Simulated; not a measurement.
C4H12O4Ti

The calculation's input:

```
crystal:
  periodic: [false, false, false]
  atoms:
    - {symbol: C, position_ang: [2.318229, 1.565096, -1.186014]}
    - {symbol: O, position_ang: [1.592433, 0.728081, -0.346116]}
    - {symbol: Ti, position_ang: [-0.006470, 0.000612, 0.002049]}
    - {symbol: O, position_ang: [-1.113651, 0.365688, -1.357301]}
    - {symbol: C, position_ang: [-2.359466, 0.860214, -1.726340]}
    - {symbol: O, position_ang: [-0.701465, 0.675640, 1.508115]}
    - {symbol: C, position_ang: [-1.048861, 0.422757, 2.830279]}
    - {symbol: O, position_ang: [0.196989, -1.767150, 0.203565]}
    - {symbol: C, position_ang: [1.066572, -2.846031, 0.091088]}
    - {symbol: H, position_ang: [3.271699, 1.095686, -1.451617]}
    - {symbol: H, position_ang: [1.768205, 1.776453, -2.110622]}
    - {symbol: H, position_ang: [2.532985, 2.515647, -0.685033]}
    - {symbol: H, position_ang: [-2.253575, 1.557192, -2.564791]}
    - {symbol: H, position_ang: [-2.840090, 1.390215, -0.895556]}
    - {symbol: H, position_ang: [-3.016487, 0.042306, -2.042565]}
    - {symbol: H, position_ang: [-2.047159, 0.822368, 3.039327]}
    - {symbol: H, position_ang: [-0.338186, 0.905046, 3.510715]}
    - {symbol: H, position_ang: [-1.056518, -0.653045, 3.041708]}
    - {symbol: H, position_ang: [1.004282, -3.473604, 0.986776]}
    - {symbol: H, position_ang: [0.801782, -3.460990, -0.776302]}
    - {symbol: H, position_ang: [2.104256, -2.511383, -0.024367]}
basis:
  gaussian: {orbitals: def2-TZVPP}
hamiltonian: {xc: pbe0, dispersion: d4}
output: {orbitals: {seedname: orbitals}}
```

Run with:

```sh
dft run in.yaml --threads 4 --pin off --events-out ev --progress --plain --max-ram 46080MiB --backend cuda --devices 0, --max-vram 37GiB
```

Geometry: PBE0-D4/def2-TZVP.

Computed with an electronic-structure code, RKS PBE0-D4/def2-TZVPP.

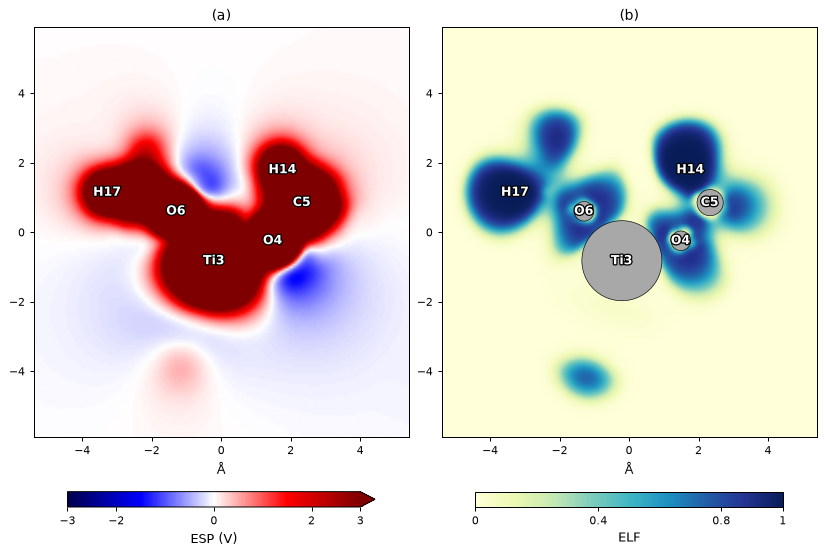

Figure 1. (a) molecular electrostatic potential; (b) electron localisation function on the plane of atoms O4, Ti3 and O6. Grey discs cover the atomic cores in the ELF map.

> What do the fields say about this system?

- The section cuts through Ti, O, C and H sites.
- C–O (1.39 Å): the ELF peaks at about 0.85 between the atoms: a polar covalent bond.
- Ti–O (1.79 Å): the ELF peaks at about 0.80 in the valence shell of O, 0.5 Å from its nucleus, and drops to about 0.25 between the two atoms.
- C–H (1.10 Å): the ELF climbs to about 1 towards the hydrogen, as it does in any bond to H; an ordinary covalent bond to hydrogen.
- In this plane, outside the dense part of the molecule, the potential is most negative (−1.5 V) near O4 and O6.

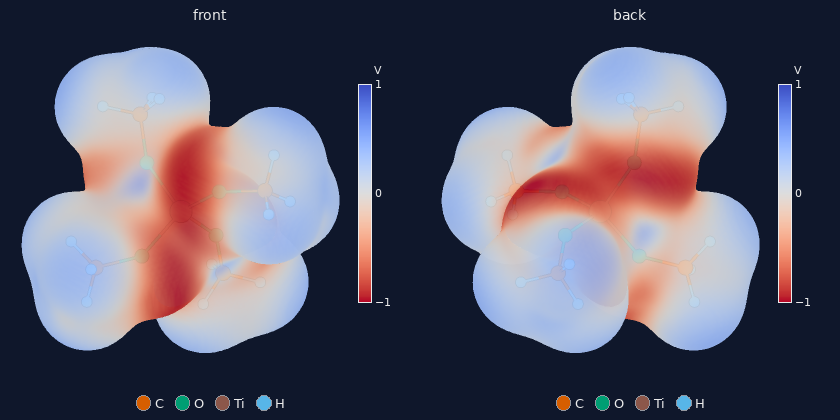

Figure 2. The electrostatic potential painted on the density surface at 0.001 e/bohr³, seen from the front and from behind; red is negative and blue positive.

> Which sites attract a positive test charge, and which a negative one?

A positive charge is drawn to the negative regions and a negative charge to the positive ones. The most negative region (about −1.0 V) lies over O2, O4, O6 and O8, the most positive (about +0.4 V) over the H atoms.

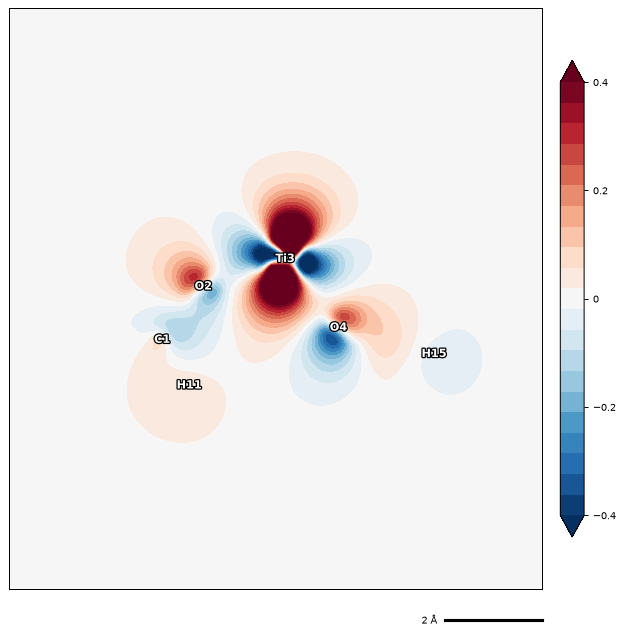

Figure 3. The LUMO on the plane of atoms O2, Ti3 and O4 (values in Å⁻³ᐟ²; the overall sign is arbitrary).

> Describe this orbital and give its energy.

By Hirshfeld shares it lies mainly on Ti3 (about 70 %). Its energy is −0.68 eV.

Cost: the PBE0-D4/def2-TZVPP single point behind this (21 atoms in its input) needed 2.5 s of wall time on one NVIDIA H100 GPU, with 4 threads of AMD EPYC 7R13. The host and GPU were shared, and the program was a development build.
